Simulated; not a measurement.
# Lead length and box width under bias: H2, between Na atomic chains

Aim: how far do the leads' length and the box width move the current, and what do they cost?

Calculated with an electronic-structure code; DFT PBE, plane waves, PAW; current against voltage, self-consistent under bias.

## 1. The structure

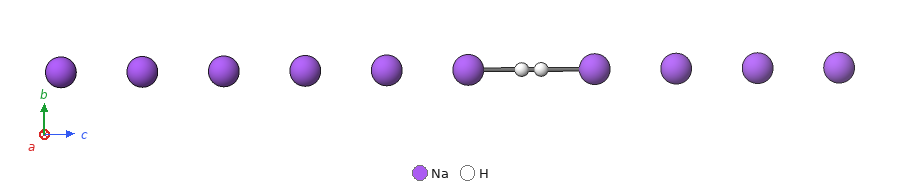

Start, viewed in part; sodium purple, hydrogen white. Drawn is a stretch of 32 Å of the 72 Å that the atoms span along c, seen along the normal of the bc plane.

The cell holds 24 atoms: 22 Na and 2 H. Cell: a = 7.000 Å, b = 7.000 Å, c = 86.200 Å, α = 90.0°, β = 90.0°, γ = 90.0°. Electrodes: Na atomic chain; the apex atoms were set 5.200 Å apart. Regions: lower lead, 11 atoms (11 Na); bridge, 2 atoms (2 H); upper lead, 11 atoms (11 Na). Vacuum lies along a, b and c.

## 2. Current against voltage, lead atoms 11, setting 11 lead atoms, box 7 Å

Vacuum beyond both ends lets the two leads hold different Fermi levels, and the density is solved anew at each bias. Each lead has 11 atoms, since a wire screens slowly.

File input.yaml:

```yaml
crystal:
  lattice:
    - [7.0, 0.0, 0.0]
    - [0.0, 7.0, 0.0]
    - [0.0, 0.0, 86.2]
  atoms:
    - { symbol: Na, position: [0.5, 0.5, 0.0] }
    - { symbol: Na, position: [0.5, 0.5, 0.038863109] }
    - { symbol: Na, position: [0.5, 0.5, 0.077726218] }
    - { symbol: Na, position: [0.5, 0.5, 0.116589327] }
    - { symbol: Na, position: [0.5, 0.5, 0.155452436] }
    - { symbol: Na, position: [0.5, 0.5, 0.194315545] }
    - { symbol: Na, position: [0.5, 0.5, 0.233178654] }
    - { symbol: Na, position: [0.5, 0.5, 0.272041763] }
    - { symbol: Na, position: [0.5, 0.5, 0.310904872] }
    - { symbol: Na, position: [0.5, 0.5, 0.349767981] }
    - { symbol: Na, position: [0.5, 0.5, 0.38863109] }
    - { symbol: H, position: [0.5, 0.5, 0.414153132] }
    - { symbol: H, position: [0.5, 0.5, 0.423433875] }
    - { symbol: Na, position: [0.5, 0.5, 0.448955916] }
    - { symbol: Na, position: [0.5, 0.5, 0.487819026] }
    - { symbol: Na, position: [0.5, 0.5, 0.526682135] }
    - { symbol: Na, position: [0.5, 0.5, 0.565545244] }
    - { symbol: Na, position: [0.5, 0.5, 0.604408353] }
    - { symbol: Na, position: [0.5, 0.5, 0.643271462] }
    - { symbol: Na, position: [0.5, 0.5, 0.682134571] }
    - { symbol: Na, position: [0.5, 0.5, 0.72099768] }
    - { symbol: Na, position: [0.5, 0.5, 0.759860789] }
    - { symbol: Na, position: [0.5, 0.5, 0.798723898] }
    - { symbol: Na, position: [0.5, 0.5, 0.837587007] }
kpoints:
  mp_grid: { grid: [1, 1, 1] }
scf:
  occupations: { method: fermi_dirac, width: 0.1 }
hamiltonian:
  xc: pbe
output:
  current_voltage:
    leads: [[4, 5], [18, 19]]
    bias: [0.5, 1.0]
    electrode_ends: [10, 13]
    kmesh: [1, 1]
  write_potential: true
  write_density: true
  volumetric_format: npy
basis:
  ecutwfc: "340 eV"
```

Run with:

```
$ dft run input.yaml --threads 8 --pin off --max-ram 16384MiB --backend cpu --events-out ev --progress --plain --runs-dir out
```

Numbers of over 12 decimals in the logs are rounded to 6 here.

Log:

```text
Warning: basis.ecutwfc = 340 eV is below the records' recommended 420 eV, and the density's cutoff is lower with it unless basis.ecutrho_ratio is high enough to keep the records' density cutoff: compare with a run at a higher cutoff
Engine: dft, aarch64-unknown-linux-gnu
Pseudopotentials: kind: paw
Pseudopotential: Na, paw, valence charge 9, recommended cutoff 420 eV (normal), Na.paw
Pseudopotential: H, paw, valence charge 1, recommended cutoff 420 eV (normal), H.paw
Functional definition: PBE
  parameter kappa = 0.804
  parameter beta = 0.066725
  exchange = pbe_x(kappa = kappa, mu = beta*pi^2/3)
  correlation = pbe_c(beta = beta)
Crystal: 24 atoms, lattice volume = 4223.800 Å³
Basis set: ecut = 340 eV, 60279 PW (Γ)
Bands: 124, of which v1, the nominal top of the filled ones, is band 100 counted from 1 (99 counted from 0)
Symmetry: 16 space group operations
Space group: P4/mmm (ITA 123), of the structure as read, at distance tolerance 1.6e-4 Å
k-points: 1
Non-local potential: Na, projectors of the file, l = 0: 3, l = 1: 2, l = 2: 1
Non-local potential: H, projectors of the file, l = 0: 2, l = 1: 1
PAW form: soft (Blöchl's): semilocal exchange-correlation on the pseudo side does not see the compensation charge
PAW one-centre angular grid: Na, 110 points (default); XC on 64 Gauss nodes
PAW one-centre angular grid: H, 110 points (default); XC on 64 Gauss nodes
Initial density: superposition of atomic densities (neutral atoms: chi_scale 0, normalization atom), corrected by the library's trained network
Initial wavefunctions: pseudopotential atomic-orbital guess
Functional: x = pbe(κ = 0.804, μ = 0.219515), c = pbe(β = 0.066725)
SCF iter   1: F=—  HF=-32723.689879 eV  |F-HF|=—  |Δ(HF+E_count)|=         —  Δρ=1.98e-3  dr2=1.41e1  ethr=1.77e-3  ⟨swp⟩=15.0  Hψ=564  notcnv=0
preconditioner: auto → LDOS  [metal: Δε(μ)=0.033 eV  Ē_g=2.291 eV  σ=0.100 eV  W_gap=0.08  n_scr=308 (ndim 8)  ℏωp=2.7 eV  f_vac=0.567  D(μ)=14.23/eV (n_scr^D=20)  β→1.0]
SCF iter   2: F=—  HF=-32723.384289 eV  |F-HF|=—  |Δ(HF+E_count)|=   3.06e-1  Δρ=8.97e-4  dr2=7.65e-1  ethr=1.77e-3  ⟨swp⟩=12.0  Hψ=219  notcnv=0  defer=4
SCF iter   3: F=—  HF=-32723.386433 eV  |F-HF|=—  |Δ(HF+E_count)|=   2.14e-3  Δρ=3.95e-4  dr2=4.37e-2  ethr=3.82e-4  ⟨swp⟩=4.0  Hψ=174  notcnv=0
SCF iter   4: F=—  HF=-32723.390554 eV  |F-HF|=—  |Δ(HF+E_count)|=   4.12e-3  Δρ=2.79e-4  dr2=6.93e-3  ethr=2.19e-5  ⟨swp⟩=2.0  Hψ=188  notcnv=0
SCF iter   5: F=—  HF=-32723.389535 eV  |F-HF|=—  |Δ(HF+E_count)|=   1.02e-3  Δρ=6.14e-5  dr2=3.86e-4  ethr=3.47e-6  ⟨swp⟩=2.0  Hψ=205  notcnv=0
SCF iter   6: F=—  HF=-32723.389627 eV  |F-HF|=—  |Δ(HF+E_count)|=   9.25e-5  Δρ=3.26e-5  dr2=6.98e-5  ethr=1.93e-7  ⟨swp⟩=2.0  Hψ=211  notcnv=0
SCF iter   7: F=—  HF=-32723.389827 eV  |F-HF|=—  |Δ(HF+E_count)|=   2.00e-4  Δρ=8.56e-6  dr2=6.16e-6  ethr=3.49e-8  ⟨swp⟩=2.0  Hψ=207  notcnv=0
SCF iter   8: F=—  HF=-32723.389829 eV  |F-HF|=—  |Δ(HF+E_count)|=   1.26e-6  Δρ=1.84e-6  dr2=5.62e-7  ethr=3.08e-9  ⟨swp⟩=2.0  Hψ=211  notcnv=0
SCF iter   9: F=-32723.389829 eV  HF=-32723.389829 eV  |F-HF|=3.68e-8  |Δ(HF+E_count)|=   3.81e-7  Δρ=5.80e-7  dr2=9.53e-8  ethr=5.00e-11  ⟨swp⟩=37.0  Hψ=925  notcnv=0
SCF 1 converged in 9 iterations: F = -32723.389829 eV  dr2 = 9.53e-8
  greatest PAW one-centre occupation: 1.000 electrons in one spin orbital (limit 2), on the Na atom at site 21 (counted from 0), in its partial waves of l = 0
bias +0 V, iteration  1: dr2 1.84e-2 eV, mean Fermi level -2.2109 eV
bias +0 V, iteration  2: dr2 8.05e-4 eV, mean Fermi level -2.2096 eV
bias +0 V, iteration  3: dr2 1.68e-4 eV, mean Fermi level -2.2099 eV
bias +0 V, iteration  4: dr2 3.37e-5 eV, mean Fermi level -2.2097 eV
bias +0 V, iteration  5: dr2 1.88e-6 eV, mean Fermi level -2.2095 eV
bias +0 V, iteration  6: dr2 1.10e-7 eV, mean Fermi level -2.2094 eV
bias +0 V, iteration  7: dr2 1.42e-8 eV, mean Fermi level -2.2094 eV
bias +0.5 V, iteration  1: dr2 2.84e1 eV, mean Fermi level -2.1825 eV
bias +0.5 V, iteration  2: dr2 9.43e-1 eV, mean Fermi level -2.2040 eV
bias +0.5 V, iteration  3: dr2 1.03e-1 eV, mean Fermi level -2.2039 eV
bias +0.5 V, iteration  4: dr2 1.55e-3 eV, mean Fermi level -2.2048 eV
bias +0.5 V, iteration  5: dr2 3.00e-4 eV, mean Fermi level -2.2048 eV
bias +0.5 V, iteration  6: dr2 6.31e-5 eV, mean Fermi level -2.2046 eV
bias +0.5 V, iteration  7: dr2 7.32e-6 eV, mean Fermi level -2.2046 eV
bias +0.5 V, iteration  8: dr2 7.99e-7 eV, mean Fermi level -2.2046 eV
bias +0.5 V, iteration  9: dr2 4.78e-8 eV, mean Fermi level -2.2046 eV
bias +1 V, iteration  1: dr2 1.47e-1 eV, mean Fermi level -2.1899 eV
bias +1 V, iteration  2: dr2 1.77e-2 eV, mean Fermi level -2.1921 eV
bias +1 V, iteration  3: dr2 1.35e-2 eV, mean Fermi level -2.1917 eV
bias +1 V, iteration  4: dr2 9.87e-4 eV, mean Fermi level -2.1923 eV
bias +1 V, iteration  5: dr2 8.16e-5 eV, mean Fermi level -2.1925 eV
bias +1 V, iteration  6: dr2 1.84e-5 eV, mean Fermi level -2.1926 eV
bias +1 V, iteration  7: dr2 5.18e-6 eV, mean Fermi level -2.1926 eV
bias +1 V, iteration  8: dr2 5.69e-7 eV, mean Fermi level -2.1926 eV
bias +1 V, iteration  9: dr2 1.26e-7 eV, mean Fermi level -2.1926 eV
bias +1 V, iteration 10: dr2 6.33e-8 eV, mean Fermi level -2.1926 eV
transmission: 8 of 37 steps passed
transmission: 24 of 37 steps passed
[...]
transmission: 37 of 37 steps passed
WARN: The output density's exchange-correlation potential varies sharply where the density is thin. Do not read a vacuum level from v_tot or v_xc, or from such a field of the output density. On a cell that repeats whose density bears no net charge and no dipole along the vacuum's axis use v_es (v_loc + v_h of the components); under efield.dipole_correction with no amplitude use v_es + v_field, which holds any externa [...]
SCF converged after 9 iterations
Free energy (F): -32723.389829 eV
Harris-Foulkes:  -32723.389829 eV  (|F-HF|=3.68e-8)
Internal energy: -32722.906323 eV  (E = F + TS)
E sigma→0 (E₀):  -32723.148076 eV
Entropy (-TS):   -0.483506 eV (-20.146 meV/atom)
Fermi energy:    -2.202427 eV
--- Per-component energies (eV) ---
  E_band       = -6179.271022
  E_kinetic    = 2652.001912
  E_local      = -57454.586082  (includes V_loc(G=0)·N_el)
  E_nonlocal   = 2530.933569
  E_hartree    = 24028.372038
  E_xc         = -840.554233
  E_vxc        = -1079.148586  (∫ρ·V_xc dr)
  E_paw        = -5792.396224  (= ΣΔE_a)
  E_vpaw       = -885.194181  (= ΣTr[D̂ρ^β])
  E_aug_tail   = -0.004528  (compensation charges beyond the density's cutoff)
  E_ewald      = 2153.327224
  E_smearing   = -0.483506  (= −TS)
  E_closure    = 0.000000  (closes the sum)
  Σ components = -32723.389829   (vs F -32723.389829, Δ=0.00e0)
--- Band table (eV) ---
  k-point 0: bands = [... 96 lower, -2.6625, -2.4872, -2.4425, -2.2408, -2.1867, -1.9354, -1.8755, -1.5721, ... 20 higher]
--- Current–voltage curve ---
  leads      : [4, 5] from 86.20 to 119.70 and [18, 19] from 124.90 to 158.40 Å, reservoirs outside 107.52 and 137.08
  electrodes : end at 119.70 and 124.90 Å
  density    : 299 bands, filled at a thermal energy of 2.585e-2 eV; current at 300 K
  bias (V)   current (A)   every other point   every other energy   edges, levels   drop (V)   electrons moved   misfit (meV)   iterations
        +0      0.0000e0                   -             0.0000e0        0.0000e0     +0.000            0.00e0           18.6   7
      +0.5     1.2301e-5                   -            1.2301e-5        0.0000e0     +0.338           2.52e-2           76.6   9
        +1     2.0869e-5                   -            2.0869e-5        0.0000e0     +0.715           5.12e-2          121.9   10
  At 0 V the conductance is 2.7146e-5 S, 5.5400e13 S/m².
```

Wall time 3.7 min (8 threads of Arm Neoverse V2, shared host); peak memory 4.7 GiB; 27 min of CPU time.

This step gave:

* conductance at zero bias: 0.3504 G₀
* current at the highest bias: 20.87 μA
* largest misfit of the leads: 121.9 meV

Cell area 49.000 Å^2. Table of current through one cell by bias:

```csv
bias (V),current through one cell (μA)
0.000,0
0.500,12.3
1.000,20.9
```

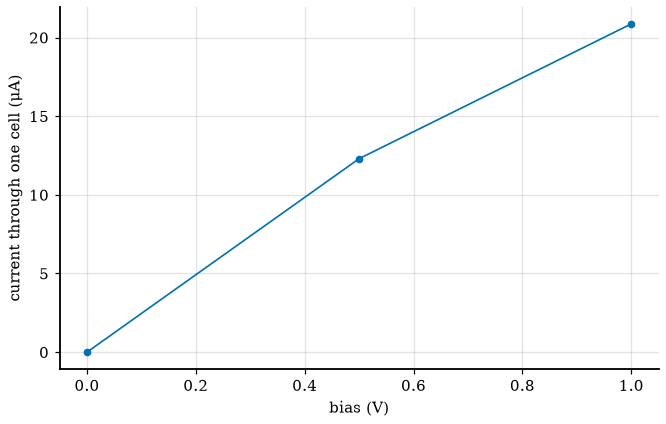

Current through one cell, plotted against bias.

Bias 0 V. Table of transmission and channels at 0 V by energy, zero at the mean Fermi level:

```csv
energy (eV),transmission,"channels, lower lead","channels, upper lead"
-0.259,0.328,1,1
-0.233,0.336,1,1
-0.207,0.343,1,1
-0.181,0.348,1,1
-0.155,0.352,1,1
-0.129,0.355,1,1
-0.103,0.357,1,1
-0.078,0.357,1,1
-0.052,0.356,1,1
-0.026,0.354,1,1
0.000,0.352,1,1
0.026,0.348,1,1
0.052,0.344,1,1
0.078,0.339,1,1
0.103,0.334,1,1
0.129,0.329,1,1
0.155,0.323,1,1
0.181,0.317,1,1
0.207,0.312,1,1
0.233,0.306,1,1
0.259,0.301,1,1
```

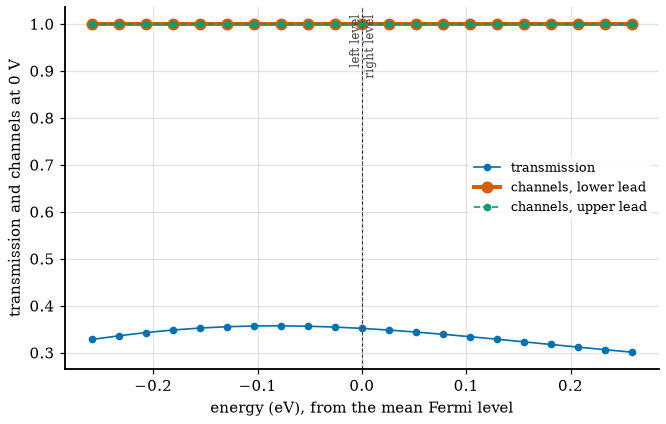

Transmission and channels at 0 V against energy.

Bias 0.5 V. The transmission and channels at 0.5 V by energy, zero at the mean Fermi level:

```csv
energy (eV),transmission,"channels, lower lead","channels, upper lead"
-0.517,0.232,1,1
-0.465,0.254,1,1
-0.388,0.278,1,1
-0.336,0.291,1,1
-0.284,0.301,1,1
-0.207,0.313,1,1
-0.155,0.319,1,1
-0.103,0.323,1,1
-0.026,0.325,1,1
0.000,0.325,1,1
0.026,0.324,1,1
0.103,0.320,1,1
0.155,0.315,1,1
0.207,0.309,1,1
0.284,0.299,1,1
0.336,0.293,1,1
0.388,0.287,1,1
0.465,0.280,1,1
0.517,0.276,1,1
```

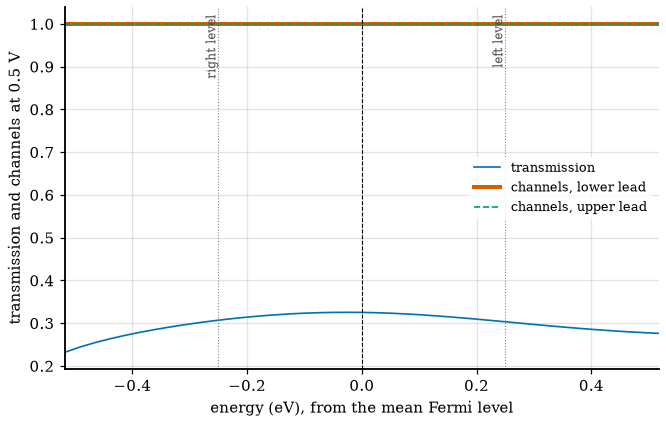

Transmission and channels at 0.5 V, plotted against energy.

Bias 1 V. Transmission and channels at 1 V against energy, zero at the mean Fermi level:

```csv
energy (eV),transmission,"channels, lower lead","channels, upper lead"
-0.698,0,0,1
-0.595,0,0,1
-0.491,0.148,1,1
-0.388,0.258,1,1
-0.310,0.271,1,1
-0.207,0.268,1,1
-0.103,0.267,1,1
0.000,0.272,1,1
0.103,0.281,1,1
0.207,0.288,1,1
0.310,0.293,1,1
0.388,0.294,1,1
0.491,0.293,1,1
0.595,0.291,1,1
0.698,0.290,1,1
```

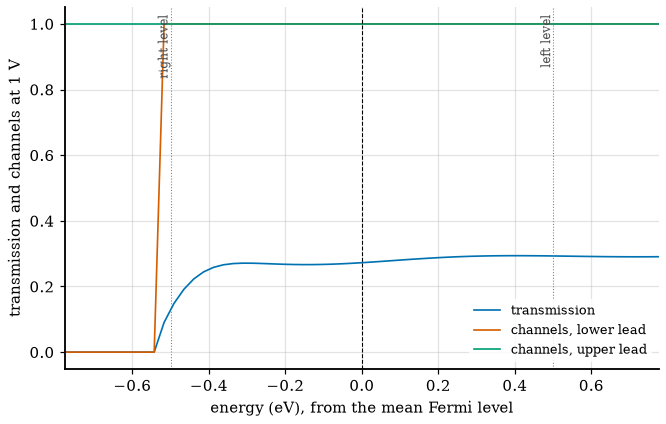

Transmission and channels at 1 V, plotted against energy.

The Hartree potential energy less that at 0 V, planar mean (0.5 V) oscillates, so the rows of the table below give means over windows of 6.72 Å about each position, cut where the curve ends. Its maxima inside the range that stand out by 2 % of the span (Å: eV): 86.2: 0.261, 106.7: 0.193, 113.2: 0.195, 119.6: 0.211, 128.3: -0.135, 135.1: -0.147, 141.7: -0.166, 147.8: -0.187. Its minima: 103.8: 0.149, 110.2: 0.129, 116.4: 0.119, 125.1: -0.205, 131.6: -0.206, 138.7: -0.202, 145.2: -0.199, 158.2: -0.249.

The Hartree potential energy less that at 0 V, planar mean by z; means over each step:

```csv
z (Å),0.5 V (eV),1 V (eV)
82.68,0.160,0.332
89.40,0.243,0.501
96.12,0.201,0.425
102.84,0.170,0.336
109.56,0.162,0.335
116.28,0.162,0.332
123.00,-0.0353,-0.0655
129.72,-0.171,-0.363
136.44,-0.174,-0.372
143.16,-0.183,-0.390
149.88,-0.207,-0.426
156.60,-0.234,-0.467
163.32,-0.116,-0.221
```

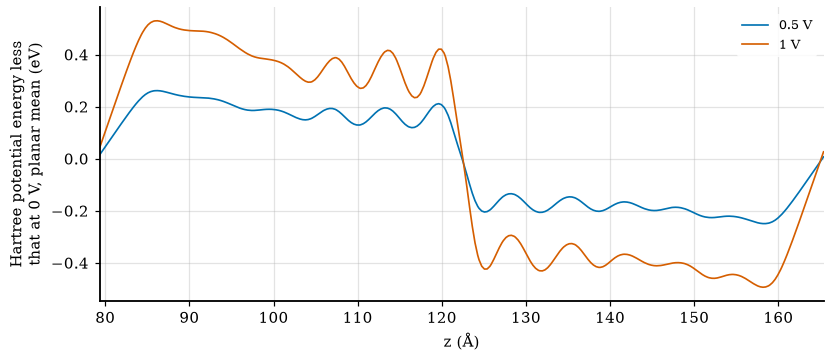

Hartree potential energy less that at 0 V, planar mean, plotted against z.

The electron density less that at 0 V, planar mean (0.5 V) oscillates, so the rows of the table below give means over windows of 5 Å about each position, cut where the curve ends. Its maxima inside the range that stand out by 2 % of the span (Å: e/Å³): 85.1: 1.1e-4, 93.7: 2.8e-5, 100.6: 4.3e-5, 107.3: 1.5e-4, 113.5: 1.8e-4, 120.3: 4.2e-4, 122.8: 1.3e-4, 127.6: 1.6e-4, 135.5: 1.2e-4, 141.2: 8.4e-5, 148.1: 5.5e-5, 154.2: 3.5e-5. Its minima: 88.8: -1.6e-5, 97.2: -4.7e-5, 104.1: -1.2e-4, 110.3: -1.7e-4, 117.1: -2.1e-4, 121.9: -1.1e-4, 124.3: -4.1e-4, 131.6: -1.4e-4, 138.3: -1.2e-4, 144.9: -5.8e-5, 151.3: -5.3e-5, 159.3: -1.1e-4.

Electron density less that at 0 V, planar mean against z; means over each step:

```csv
z (Å),0.5 V (e/Å³),1 V (e/Å³)
80,3.3e-6,7.5e-6
85,5.9e-5,1.2e-4
90,-5.0e-6,-8.7e-6
95,-4.5e-6,5.3e-6
100,1.6e-5,1.9e-5
105,4.3e-6,-2.2e-5
110,-4.5e-5,-7.9e-5
115,-1.6e-5,4.5e-6
120,1.5e-4,3.0e-4
125,-1.3e-4,-2.8e-4
130,1.1e-6,8.3e-6
135,4.4e-5,7.4e-5
140,-1.3e-5,-2.8e-5
145,-1.4e-5,-1.9e-5
150,-9.6e-8,1.5e-6
155,1.2e-5,1.9e-5
160,-5.9e-5,-1.2e-4
165,-2.4e-6,-3.9e-6
```

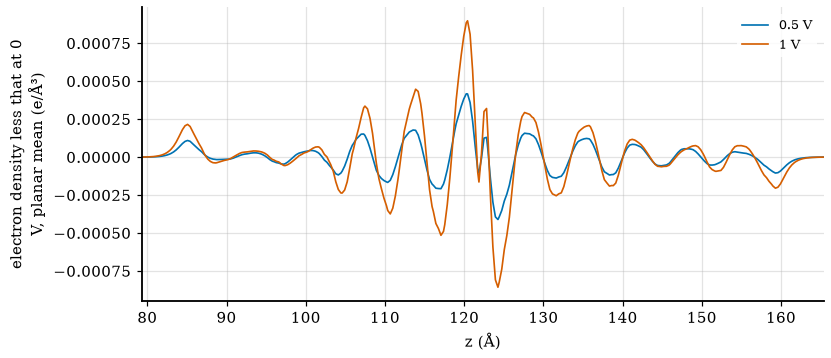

Electron density less that at 0 V, planar mean against z.

By hand: at 1 V the window reaches from -0.5 to 0.5 eV, and the mean transmission a spin over it is 0.271. With sharp Fermi edges I = G0 × V × T̄ = 77.48 μS × 1 V × 0.271 = 21.0 μA, against 20.9 μA from the program at 300 K.

The zero-bias conductance is 0.350 G₀; current over voltage goes 0.318 at +0.5 V and 0.269 at +1 V in the same unit. The leads' misfit reaches 122 meV.

(Part 1 of 3 ends here.)

[Logs are printed without paths, hosts, clocks, repeated set-up lines and the standing remarks that a program may print on its own settings, such as how far it seeks lower states.]

[Hosts, paths, dates, database ids (printed as entryN), source tags and the programs' standing remarks are cut or masked in the printed files.]
